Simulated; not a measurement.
## Single-point calculation of SnH2F2

SnH2F2, computed with CCSD/def2-SVP, RHF, core potentials def2-SVP.

The geometry comes from this level: PBE0-D4/def2-TZVP.

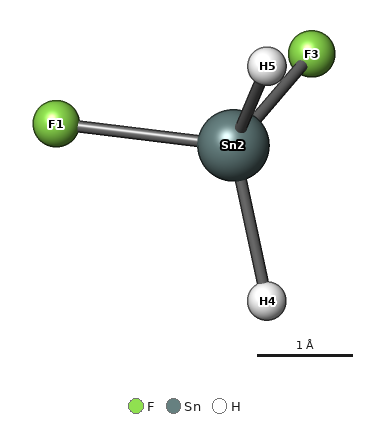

**Figure 1.** The structure (ball-and-stick view, seen at a tilt; atoms are numbered from 1 in the order of the input). Sticks mark near contacts. Bond lengths as drawn: F–Sn 1.91 Å and H–Sn 1.69 Å.

**Input**
```yaml
crystal:
  periodic: [false, false, false]
  atoms:
    - {symbol: F, position_ang: [-0.343500, -0.356300, 1.741400]}
    - {symbol: Sn, position_ang: [0.128900, -0.073200, -0.086200]}
    - {symbol: F, position_ang: [-1.231200, 1.110700, -0.712400]}
    - {symbol: H, position_ang: [-0.087400, -1.547100, -0.889100]}
    - {symbol: H, position_ang: [1.583200, 0.792100, -0.095000]}
basis:
  gaussian: {orbitals: def2-SVP}
correlation: {method: ccsd, frozen_orbitals: {F: 1, H: 0, Sn: 4}}
accuracy: high
scf: {omitted_lower_state_checks: [cluster_reference, increment]}
```

Run on 1 thread of Intel Xeon @ 2.50GHz (Skylake/Cascade Lake), 128 GiB of memory available, shared host.

Launch command:
```bash
dft run job.yaml --threads 1 --pin off --max-ram 3480MiB --events-out events.jsonl --progress --plain --runs-dir runs
```

**What the program printed**
```
Functional definition: HF
  name "HF"
  exchange = exact_x
  correlation = 0
these checks for a lower state are left out or cut short: cluster_reference, increment
1430 factors; integrals over basis functions are off by at most 3.4e-9 eV
mean field evaluation 1: about -11242.0998 eV, gradient 4.0e1 eV
mean field evaluation 2: about -11242.1925 eV, gradient 4.0e1 eV
mean field evaluation 4: about -11245.2526 eV, gradient 1.6e0 eV
mean field evaluation 8: about -11245.2807 eV, gradient 9.8e-2 eV
mean field evaluation 16: about -11245.2807 eV, gradient 2.6e-8 eV
mean field -11245.28073960 eV, -413.2564448552 hartree, gradient 2.6e-8 eV, S^2 0.000000; 0 other end points of the search recorded, 0 dependent functions left out
6 core orbitals not correlated: weight in the atoms' cores, before any rotation towards them, 1.000 or more for the frozen orbitals, at most 0.000 for the correlated occupied ones
reference -11245.28073960 eV, -413.2564448552 hartree; 15, 15 occupied and 43, 43 virtual orbitals, 1430 factors
second order -13.32943016 eV of doubles, -0.00000000 eV of singles
cycle   1  -13.34948678 eV  change   -2.0e-2 eV  update   9.9e-2
cycle   2  -13.68147227 eV  change   -3.3e-1 eV  update   3.1e-2
cycle   3  -13.78899584 eV  change   -1.1e-1 eV  update   1.7e-2
cycle   4  -13.78340482 eV  change    5.6e-3 eV  update   3.4e-3
cycle   5  -13.78048285 eV  change    2.9e-3 eV  update   1.4e-3
cycle   6  -13.78075832 eV  change   -2.8e-4 eV  update   3.9e-4
cycle   7  -13.78070760 eV  change    5.1e-5 eV  update   1.3e-4
cycle   8  -13.78064001 eV  change    6.8e-5 eV  update   3.7e-5
cycle   9  -13.78064052 eV  change   -5.1e-7 eV  update   1.3e-5
cycle  10  -13.78065171 eV  change   -1.1e-5 eV  update   5.4e-6
cycle  11  -13.78064907 eV  change    2.6e-6 eV  update   1.7e-6
cycle  12  -13.78064962 eV  change   -5.5e-7 eV  update   6.4e-7
cycle  13  -13.78065004 eV  change   -4.2e-7 eV  update   1.8e-7
cycle  14  -13.78064998 eV  change    5.7e-8 eV  update   7.5e-8
cycle  15  -13.78065007 eV  change   -8.7e-8 eV  update   3.5e-8
cycle  16  -13.78064912 eV  change    9.5e-7 eV  update   1.1e-7
cycle  17  -13.78064912 eV  change   -3.4e-9 eV  update   3.1e-8
cycle  18  -13.78064908 eV  change    4.7e-8 eV  update   1.2e-8
cycle  19  -13.78064907 eV  change    1.0e-8 eV  update   3.9e-9
cycle  20  -13.78064906 eV  change   8.0e-10 eV  update   1.5e-9
Total energy: -11259.06138866 eV, -413.7628743675 hartree
Checks for a lower state left out: cluster_reference, increment
```

**Summary**

```tsv
quantity	value
outcome	converged
total energy	−413.762874 hartree
SCF energy	−413.256445 hartree
MP2 energy	−413.746292 hartree
CCSD energy	−413.762874 hartree
correlation energy	−0.506430 hartree
basis functions	64
T1 diagnostic	0.012
SCF solution under orbital rotations	stable
wall time	7.5 s
peak memory	0.28 GiB
```
